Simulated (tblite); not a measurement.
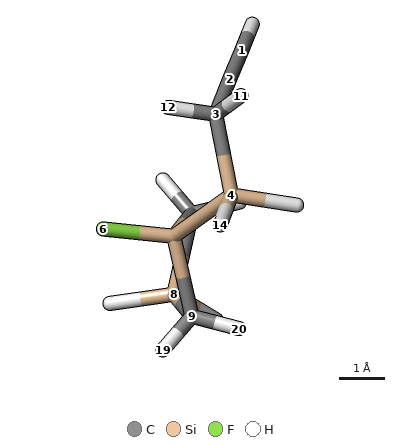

**Figure 1.** The input geometry (stick view, seen at an oblique angle; atoms are numbered from 1 in the order of the input). Bond lengths as drawn: C–C 1.19 to 1.48 Å, C–H 1.07 to 1.11 Å, C–Si 1.85 to 1.91 Å, F–Si 1.61 Å, H–Si 1.48 to 1.51 Å and Si–Si 2.25 Å.

## Run report: C$_{5}$H$_{11}$FSi$_{3}$, geometry relaxation (part 1 of 2)

The run: geometry relaxation of C$_{5}$H$_{11}$FSi$_{3}$, SMILES C#CC[SiH2][Si]1(F)C[SiH2]C1. Method and program: GFN2-xTB geometry optimisation, gas phase (tblite 0.8.0).

It belongs to a series of runs on one base structure; here: C replaced by Si.

**Input file**
```
{"job": {"kind": "relax", "xc": "GFN2-xTB", "basis": "xTB"}, "charge": 0, "multiplicity": 1}
C     -2.976900     1.914900     0.121200
C     -2.854900     0.732600     0.018200
C     -2.685300    -0.734100    -0.094500
Si    -1.125000    -1.396700     0.635400
Si     0.665200    -0.574100    -0.461200
F      0.674500    -0.933200    -2.028700
C      1.005200     1.268000    -0.213000
Si     2.852700     0.800300    -0.227500
C      2.347700    -0.960100     0.310500
H     -3.114500     2.972300     0.208000
H     -3.550100    -1.220700     0.386400
H     -2.748800    -1.011600    -1.155400
H     -1.045000    -1.056600     2.101300
H     -1.132100    -2.892700     0.564200
H      0.683400     1.932300    -1.017200
H      0.669500     1.659000     0.766400
H      3.644300     1.517000     0.795100
H      3.448500     0.836400    -1.586400
H      2.907600    -1.760800    -0.153500
H      2.328700    -1.081600     1.400300
```

The first line tells a small driver script what to run in tblite; the rest is the geometry in Å.

Run on 1 CPU thread, shared host.

Command:
```bash
OMP_NUM_THREADS=1 python <driver script> task.json out
```

**What the program printed**
```
step      E/eV     max force
  0    -711.75634    2.073
  1    -711.82788    3.687
  2    -711.89465    1.489
  3    -711.93013    0.395
  4    -711.95344    0.484
  5    -711.98007    0.653
  6    -711.99618    0.357
  7    -712.00802    0.225
  8    -712.01709    0.276
  9    -712.02629    0.313
 10    -712.03509    0.247
 11    -712.04437    0.241
 12    -712.05408    0.238
 13    -712.06289    0.270
 14    -712.06933    0.165
 15    -712.07403    0.143
 16    -712.07823    0.149
 17    -712.08222    0.175
 18    -712.08587    0.165
 19    -712.08940    0.174
 20    -712.09310    0.168
 21    -712.09680    0.179
 22    -712.10021    0.146
 23    -712.10305    0.158
 24    -712.10543    0.120
 25    -712.10764    0.123
 26    -712.10961    0.114
 27    -712.11123    0.108
 28    -712.11252    0.105
 29    -712.11357    0.083
 30    -712.11453    0.089
 31    -712.11547    0.095
 32    -712.11626    0.073
 33    -712.11691    0.074
 34    -712.11752    0.081
 35    -712.11812    0.069
 36    -712.11865    0.050
 37    -712.11906    0.060
 38    -712.11939    0.054
 39    -712.11972    0.048
 40    -712.12011    0.050
 41    -712.12052    0.061
 42    -712.12092    0.060
 43    -712.12134    0.054
 44    -712.12177    0.059
 45    -712.12215    0.052
 46    -712.12244    0.044
 47    -712.12271    0.039
 48    -712.12302    0.050
 49    -712.12339    0.046
 50    -712.12376    0.055
 51    -712.12410    0.052
 52    -712.12452    0.076
 53    -712.12516    0.104
 54    -712.12599    0.099
 55    -712.12670    0.054
 56    -712.12705    0.033
 57    -712.12723    0.028
 58    -712.12745    0.048
 59    -712.12780    0.070
 60    -712.12823    0.072
 61    -712.12860    0.054
 62    -712.12885    0.038
 63    -712.12908    0.034
 64    -712.12933    0.041
 65    -712.12962    0.053
 66    -712.12994    0.043
 67    -712.13028    0.041
 68    -712.13063    0.043
 69    -712.13100    0.050
 70    -712.13134    0.052
 71    -712.13165    0.049
 72    -712.13198    0.042
 73    -712.13233    0.042
 74    -712.13275    0.049
 75    -712.13325    0.059
 76    -712.13389    0.064
 77    -712.13463    0.066
 78    -712.13518    0.051
 79    -712.13550    0.036
 80    -712.13569    0.027
 81    -712.13582    0.027
 82    -712.13598    0.034
 83    -712.13617    0.038
 84    -712.13637    0.037
 85    -712.13656    0.031
 86    -712.13669    0.022
 87    -712.13676    0.019
 88    -712.13682    0.020
 89    -712.13689    0.024
 90    -712.13697    0.025
 91    -712.13704    0.018
 92    -712.13709    0.016
 93    -712.13712    0.014
 94    -712.13714    0.011
 95    -712.13717    0.015
 96    -712.13721    0.016
 97    -712.13727    0.019
 98    -712.13733    0.016
 99    -712.13737    0.014
100    -712.13742    0.017
101    -712.13749    0.021
102    -712.13759    0.023
103    -712.13770    0.024
104    -712.13779    0.024
105    -712.13785    0.027
106    -712.13788    0.103
107    -712.13797    0.022
108    -712.13803    0.026
109    -712.13807    0.029
110    -712.13810    0.016
111    -712.13813    0.016
112    -712.13818    0.034
113    -712.13824    0.037
114    -712.13828    0.024
115    -712.13830    0.009
```

**Trajectory as extended XYZ (Å, eV, eV/Å), 24 of the 116 frames kept, from step=0 to step=115**
```
20
Properties=species:S:1:pos:R:3:forces:R:3 step=0 energy=-711.75634
C    -2.9769    1.9149    0.1212   -0.1390   1.0710   0.0970
C    -2.8549    0.7326    0.0182    0.2490  -1.6040  -0.0980
C    -2.6853   -0.7341   -0.0945   -1.6830   1.1330  -0.4250
Si   -1.1250   -1.3967    0.6354    0.9840  -0.9080   1.1880
Si    0.6652   -0.5741   -0.4612   -0.7360  -0.2140   0.6920
F     0.6745   -0.9332   -2.0287    0.0990  -0.0660  -0.4490
C     1.0052    1.2680   -0.2130    0.1090   0.5580  -0.1490
Si    2.8527    0.8003   -0.2275    0.8030   0.5340   0.3140
C     2.3477   -0.9601    0.3105    0.3760   0.0880  -0.1510
H    -3.1145    2.9723    0.2080    0.1100  -0.7480  -0.0690
H    -3.5501   -1.2207    0.3864    0.1160   0.2600  -0.0780
H    -2.7488   -1.0116   -1.1554    0.0360   0.1570   0.0950
H    -1.0450   -1.0566    2.1013   -0.1340  -0.1390  -0.5330
H    -1.1321   -2.8927    0.5642   -0.1810   0.3860   0.0510
H     0.6834    1.9323   -1.0172   -0.0600   0.0310   0.3480
H     0.6695    1.6590    0.7664    0.0970  -0.1830  -0.7230
H     3.6443    1.5170    0.7951   -0.0240  -0.0790  -0.2700
H     3.4485    0.8364   -1.5864   -0.1380   0.0150   0.4140
H     2.9076   -1.7608   -0.1535    0.1040  -0.1810   0.2190
H     2.3287   -1.0816    1.4003    0.0120  -0.1090  -0.4730
20
Properties=species:S:1:pos:R:3:forces:R:3 step=5 energy=-711.98007
C    -2.9777    1.9023    0.1213    0.0710  -0.6480  -0.0420
C    -2.8551    0.7115    0.0179    0.0050   0.3030   0.0820
C    -2.7188   -0.7209   -0.0955   -0.4190  -0.0800  -0.0790
Si   -1.1381   -1.4310    0.6789    0.2460  -0.0280  -0.0390
Si    0.6405   -0.5763   -0.4393   -0.0560  -0.0680   0.1470
F     0.6801   -0.9317   -2.0279   -0.0210  -0.0170  -0.0060
C     1.0375    1.2747   -0.2387   -0.1660   0.1810  -0.0770
Si    2.8896    0.8283   -0.2078    0.1420   0.0710   0.1170
C     2.3720   -0.9418    0.2792    0.0150  -0.1510  -0.0210
H    -3.1050    2.9352    0.2048    0.0030   0.1710   0.0070
H    -3.5766   -1.2001    0.3887   -0.0710   0.1150  -0.0890
H    -2.7512   -0.9934   -1.1572   -0.0200   0.0320   0.0900
H    -1.0598   -1.0653    2.0928   -0.1160  -0.0310   0.1350
H    -1.1578   -2.8915    0.5731   -0.1860  -0.1160   0.0660
H     0.6725    1.9529   -1.0032    0.0760   0.0210  -0.0270
H     0.6731    1.6541    0.7175    0.0770  -0.0300  -0.1210
H     3.6692    1.5318    0.7950    0.1870   0.1320   0.0710
H     3.4451    0.8423   -1.5536    0.1370   0.0790  -0.0380
H     2.9225   -1.7789   -0.1356    0.0720   0.0280  -0.0420
H     2.3329   -1.0916    1.3592    0.0230   0.0350  -0.1320
20
Properties=species:S:1:pos:R:3:forces:R:3 step=10 energy=-712.03509
C    -2.9751    1.8767    0.1241    0.0000   0.1700   0.0280
C    -2.8515    0.6903    0.0325   -0.0300  -0.0980   0.0050
C    -2.7596   -0.7430   -0.0898    0.1480   0.0060   0.0650
Si   -1.1465   -1.4496    0.6870   -0.2380  -0.0420   0.0530
Si    0.6415   -0.5762   -0.4243   -0.0300   0.0250  -0.0430
F     0.6707   -0.9360   -2.0135   -0.0610  -0.0450  -0.0220
C     1.0463    1.2858   -0.2672    0.1820  -0.0310   0.0660
Si    2.9216    0.8513   -0.1837   -0.0130   0.0100  -0.0910
C     2.3885   -0.9452    0.2517    0.0980   0.1640   0.0390
H    -3.0900    2.9178    0.2019    0.0450  -0.0570   0.0020
H    -3.6438   -1.1802    0.3765   -0.0060  -0.0720  -0.0400
H    -2.7690   -0.9883   -1.1548   -0.0770  -0.0820   0.0170
H    -1.1031   -1.0833    2.1184   -0.0700  -0.0710  -0.1220
H    -1.2261   -2.9207    0.5995   -0.0740   0.0760   0.0460
H     0.6886    1.9763   -1.0261    0.1070  -0.0980  -0.0180
H     0.6863    1.6591    0.6880   -0.0170   0.0820   0.0210
H     3.7311    1.5731    0.8115   -0.0920  -0.0900  -0.1340
H     3.4879    0.8732   -1.5373    0.0860   0.0840   0.1360
H     2.9536   -1.7801   -0.1524   -0.0150   0.1080  -0.0780
H     2.3435   -1.0904    1.3276    0.0570  -0.0400   0.0690
20
Properties=species:S:1:pos:R:3:forces:R:3 step=15 energy=-712.07403
C    -2.9661    1.8639    0.1333    0.0200   0.0220   0.0070
C    -2.8607    0.6744    0.0487   -0.0720   0.0000  -0.0700
C    -2.7874   -0.7592   -0.0809   -0.0600   0.0260  -0.0670
Si   -1.1860   -1.4682    0.6897    0.0890   0.0290  -0.0450
Si    0.6369   -0.5749   -0.4105   -0.0150  -0.0170   0.0870
F     0.6371   -0.9553   -2.0027   -0.0380   0.0100   0.1290
C     1.0785    1.2907   -0.2669   -0.0930  -0.0630  -0.0160
Si    2.9448    0.8689   -0.1847   -0.0020  -0.0300   0.0040
C     2.4114   -0.9186    0.2479   -0.1150  -0.0620  -0.0210
H    -3.0631    2.9059    0.2027    0.0380  -0.0060   0.0260
H    -3.6913   -1.1891    0.3541    0.0440  -0.0590   0.1230
H    -2.8065   -1.0135   -1.1427    0.0140   0.0210  -0.0810
H    -1.1670   -1.1189    2.1167   -0.0170   0.0220   0.0310
H    -1.3127   -2.9324    0.6362    0.0030  -0.0260  -0.0380
H     0.7473    1.9576   -1.0558   -0.0020  -0.0040  -0.0210
H     0.7000    1.6928    0.6711    0.0290   0.0710  -0.0450
H     3.7582    1.5848    0.7917    0.0120   0.0370   0.1010
H     3.5680    0.9318   -1.5022    0.0620   0.0260  -0.0700
H     2.9741   -1.7330   -0.1977   -0.0040   0.0170   0.0000
H     2.3793   -1.0969    1.3217    0.1090  -0.0150  -0.0360
20
Properties=species:S:1:pos:R:3:forces:R:3 step=20 energy=-712.09310
C    -2.9537    1.8607    0.1395    0.0040  -0.1450  -0.0260
C    -2.8940    0.6687    0.0305    0.0130   0.0610   0.0120
C    -2.8079   -0.7650   -0.0945   -0.0200  -0.0150   0.0010
Si   -1.2034   -1.4721    0.6874   -0.0650   0.0190   0.0130
Si    0.6257   -0.5758   -0.3736    0.0480   0.0440   0.0570
F     0.6044   -0.9652   -1.9584   -0.0270  -0.0270  -0.0160
C     1.0808    1.2852   -0.2714    0.0720   0.1370  -0.0180
Si    2.9562    0.8722   -0.1886    0.0070   0.0350   0.0250
C     2.4091   -0.9169    0.2431    0.1670   0.0140   0.0150
H    -3.0350    2.9027    0.2144    0.0160   0.0270   0.0200
H    -3.6872   -1.2138    0.3795    0.0620   0.0340  -0.0820
H    -2.8275   -1.0205   -1.1594   -0.0620  -0.0120   0.0760
H    -1.2040   -1.1294    2.1160   -0.0180   0.0280   0.0410
H    -1.3494   -2.9367    0.6371    0.0290   0.0010  -0.0540
H     0.7714    1.9388   -1.0805   -0.0700  -0.0410  -0.0460
H     0.7145    1.7369    0.6488    0.0100   0.0080  -0.0320
H     3.7601    1.5914    0.8078   -0.0840  -0.0520  -0.0010
H     3.6222    0.9688   -1.4939   -0.0560  -0.0180   0.0750
H     2.9777   -1.7108   -0.2277   -0.0430  -0.0880  -0.0560
H     2.4352   -1.1085    1.3138    0.0180  -0.0100  -0.0030
20
Properties=species:S:1:pos:R:3:forces:R:3 step=25 energy=-712.10764
C    -2.9456    1.8513    0.1393   -0.0070   0.1080   0.0090
C    -2.9135    0.6612    0.0182    0.0580  -0.0630   0.0320
C    -2.8226   -0.7698   -0.1041    0.0570  -0.0340   0.0400
Si   -1.2208   -1.4672    0.6918    0.0540   0.0060   0.0440
Si    0.6359   -0.5629   -0.3305   -0.0150  -0.0050  -0.0290
F     0.5701   -0.9783   -1.9124    0.0150   0.0050   0.0380
C     1.0968    1.3044   -0.2832   -0.0320  -0.0780   0.0030
Si    2.9665    0.8818   -0.1851   -0.0030  -0.0140  -0.0160
C     2.4403   -0.9152    0.2377   -0.0740  -0.0050  -0.0140
H    -3.0055    2.8948    0.2299   -0.0030  -0.0180  -0.0040
H    -3.6828   -1.2281    0.3834   -0.1230   0.0100  -0.0010
H    -2.8627   -1.0325   -1.1625    0.0080  -0.0370  -0.0340
H    -1.2419   -1.1285    2.1267   -0.0310  -0.0120  -0.0480
H    -1.3668   -2.9360    0.6175    0.0480   0.0860  -0.0240
H     0.7669    1.9153   -1.1179    0.0120  -0.0190  -0.0110
H     0.7297    1.7827    0.6214    0.0000   0.0500  -0.0110
H     3.7400    1.5873    0.8345   -0.0030   0.0190   0.0810
H     3.6502    0.9924   -1.4722    0.0030  -0.0070  -0.0360
H     2.9679   -1.7193   -0.2670   -0.0080   0.0290  -0.0100
H     2.4931   -1.1226    1.3042    0.0420  -0.0210  -0.0100
20
Properties=species:S:1:pos:R:3:forces:R:3 step=30 energy=-712.11453
C    -2.9414    1.8470    0.1392    0.0130  -0.0480   0.0080
C    -2.9048    0.6551    0.0234   -0.0030   0.0260  -0.0120
C    -2.8281   -0.7791   -0.1008   -0.0650   0.0410  -0.0110
Si   -1.2222   -1.4585    0.6993   -0.0390   0.0200  -0.0290
Si    0.6354   -0.5580   -0.3108    0.0030  -0.0020   0.0110
F     0.5578   -0.9856   -1.8868    0.0190   0.0000  -0.0200
C     1.0994    1.3047   -0.2878    0.0040   0.0250  -0.0020
Si    2.9714    0.8850   -0.1832   -0.0100  -0.0020   0.0150
C     2.4444   -0.9150    0.2337    0.0010  -0.0040   0.0020
H    -2.9926    2.8904    0.2364   -0.0030  -0.0220  -0.0100
H    -3.7036   -1.2255    0.3786    0.0170   0.0320   0.0130
H    -2.8744   -1.0473   -1.1602    0.0560   0.0190   0.0300
H    -1.2702   -1.1293    2.1280   -0.0130   0.0110   0.0730
H    -1.3568   -2.9181    0.5994    0.0480  -0.0750  -0.0040
H     0.7691    1.8929   -1.1389    0.0280  -0.0120  -0.0200
H     0.7374    1.8172    0.6005   -0.0140  -0.0050  -0.0120
H     3.7212    1.5846    0.8650   -0.0290  -0.0200  -0.0140
H     3.6626    1.0012   -1.4679    0.0000   0.0030   0.0160
H     2.9578   -1.7146   -0.2925    0.0010   0.0280  -0.0280
H     2.5325   -1.1365    1.2951   -0.0140  -0.0130  -0.0090
20
Properties=species:S:1:pos:R:3:forces:R:3 step=35 energy=-712.11812
C    -2.9350    1.8436    0.1435    0.0050   0.0080   0.0010
C    -2.9035    0.6533    0.0212   -0.0260   0.0160  -0.0060
C    -2.8390   -0.7790   -0.0978    0.0570  -0.0340   0.0200
Si   -1.2334   -1.4556    0.7072    0.0260  -0.0380   0.0460
Si    0.6323   -0.5555   -0.2990   -0.0300   0.0000   0.0060
F     0.5582   -0.9886   -1.8753    0.0040   0.0050   0.0030
C     1.1010    1.3072   -0.2924   -0.0100  -0.0010  -0.0170
Si    2.9701    0.8852   -0.1796   -0.0100   0.0030   0.0070
C     2.4448   -0.9152    0.2308    0.0080  -0.0010  -0.0080
H    -2.9858    2.8854    0.2369    0.0030   0.0560   0.0000
H    -3.7188   -1.2149    0.3816    0.0090  -0.0030  -0.0260
H    -2.8650   -1.0505   -1.1557   -0.0220  -0.0010   0.0040
H    -1.2917   -1.1298    2.1421   -0.0050  -0.0240  -0.0290
H    -1.3332   -2.9224    0.5891    0.0170   0.0310   0.0210
H     0.7810    1.8777   -1.1588    0.0050   0.0110  -0.0120
H     0.7353    1.8370    0.5840   -0.0210  -0.0040  -0.0200
H     3.7033    1.5784    0.8812    0.0070   0.0040   0.0060
H     3.6705    1.0077   -1.4589    0.0030   0.0050   0.0230
H     2.9535   -1.7024   -0.3172    0.0000  -0.0090  -0.0160
H     2.5501   -1.1510    1.2869   -0.0200  -0.0220  -0.0040
20
Properties=species:S:1:pos:R:3:forces:R:3 step=40 energy=-712.12011
C    -2.9303    1.8470    0.1461   -0.0040   0.0360  -0.0060
C    -2.9060    0.6564    0.0203    0.0370  -0.0150   0.0190
C    -2.8336   -0.7787   -0.0924   -0.0160   0.0350  -0.0150
Si   -1.2320   -1.4592    0.7185   -0.0020   0.0340  -0.0220
Si    0.6267   -0.5540   -0.2934    0.0380   0.0070  -0.0310
F     0.5599   -0.9885   -1.8698   -0.0210  -0.0050  -0.0040
C     1.0976    1.3081   -0.3001    0.0000  -0.0030   0.0000
Si    2.9654    0.8859   -0.1734    0.0010  -0.0050   0.0090
C     2.4431   -0.9173    0.2266   -0.0220  -0.0050  -0.0010
H    -2.9819    2.8914    0.2353    0.0010  -0.0340  -0.0070
H    -3.7205   -1.2107    0.3760    0.0100  -0.0260   0.0300
H    -2.8619   -1.0522   -1.1495    0.0220   0.0030  -0.0200
H    -1.3041   -1.1374    2.1500    0.0060  -0.0130   0.0280
H    -1.3127   -2.9232    0.5916   -0.0110  -0.0180   0.0190
H     0.7888    1.8732   -1.1742   -0.0090  -0.0040  -0.0100
H     0.7251    1.8456    0.5680   -0.0200   0.0100  -0.0080
H     3.6948    1.5761    0.8919    0.0010   0.0070   0.0130
H     3.6753    1.0124   -1.4465    0.0070   0.0070   0.0120
H     2.9497   -1.6972   -0.3349   -0.0170   0.0050   0.0040
H     2.5513   -1.1670    1.2794   -0.0020  -0.0140  -0.0120
20
Properties=species:S:1:pos:R:3:forces:R:3 step=45 energy=-712.12215
C    -2.9254    1.8518    0.1450    0.0030  -0.0510  -0.0090
C    -2.8970    0.6601    0.0268   -0.0130   0.0010  -0.0090
C    -2.8300   -0.7747   -0.0907    0.0230  -0.0350   0.0160
Si   -1.2309   -1.4552    0.7263    0.0220  -0.0210   0.0090
Si    0.6246   -0.5505   -0.2954   -0.0340  -0.0020   0.0040
F     0.5501   -0.9923   -1.8687   -0.0200  -0.0080  -0.0200
C     1.0944    1.3111   -0.3103    0.0000   0.0070  -0.0010
Si    2.9621    0.8875   -0.1608   -0.0020   0.0100   0.0090
C     2.4375   -0.9200    0.2213    0.0150   0.0070  -0.0010
H    -2.9757    2.8952    0.2321    0.0030   0.0110   0.0020
H    -3.7131   -1.2154    0.3792    0.0120   0.0310  -0.0040
H    -2.8527   -1.0504   -1.1484    0.0070   0.0330   0.0150
H    -1.3156   -1.1547    2.1638    0.0210   0.0140  -0.0150
H    -1.2988   -2.9231    0.6056   -0.0220   0.0220  -0.0030
H     0.7959    1.8652   -1.1958    0.0110  -0.0150  -0.0030
H     0.7051    1.8599    0.5437    0.0070  -0.0040  -0.0040
H     3.6862    1.5766    0.9099   -0.0230  -0.0090   0.0120
H     3.6871    1.0231   -1.4251    0.0010   0.0010   0.0100
H     2.9393   -1.6908   -0.3562    0.0000   0.0000  -0.0130
H     2.5518   -1.1925    1.2674   -0.0100   0.0080   0.0060
20
Properties=species:S:1:pos:R:3:forces:R:3 step=50 energy=-712.12376
C    -2.9205    1.8491    0.1418    0.0060   0.0530   0.0120
C    -2.8906    0.6576    0.0303    0.0210  -0.0020   0.0180
C    -2.8186   -0.7761   -0.0842   -0.0080   0.0260  -0.0050
Si   -1.2227   -1.4560    0.7352   -0.0200  -0.0020   0.0080
Si    0.6190   -0.5481   -0.3002    0.0260  -0.0090  -0.0080
F     0.5328   -0.9976   -1.8722   -0.0100   0.0100   0.0170
C     1.0913    1.3125   -0.3189    0.0010  -0.0130  -0.0090
Si    2.9571    0.8902   -0.1484   -0.0020  -0.0110  -0.0070
C     2.4329   -0.9207    0.2154   -0.0160  -0.0040  -0.0140
H    -2.9698    2.8930    0.2288   -0.0040  -0.0030  -0.0060
H    -3.7046   -1.2102    0.3829   -0.0140  -0.0280  -0.0010
H    -2.8400   -1.0392   -1.1439    0.0070  -0.0440  -0.0090
H    -1.3138   -1.1604    2.1720    0.0310   0.0270   0.0030
H    -1.2961   -2.9203    0.6139   -0.0150  -0.0360  -0.0090
H     0.8050    1.8533   -1.2160    0.0040   0.0130  -0.0070
H     0.6913    1.8713    0.5231    0.0010  -0.0010  -0.0040
H     3.6681    1.5737    0.9333   -0.0180  -0.0010   0.0250
H     3.6959    1.0319   -1.4037    0.0050   0.0070   0.0050
H     2.9299   -1.6839   -0.3769    0.0130   0.0080   0.0080
H     2.5483   -1.2091    1.2575   -0.0080   0.0100  -0.0160
```

Cost: the GFN2-xTB geometry optimisation behind this (20 atoms in its input) took 6.4 s of wall time on one thread of Intel Xeon at 2.5 GHz, with a peak memory of 0.18 GiB. The machine was shared, so the time is rough.
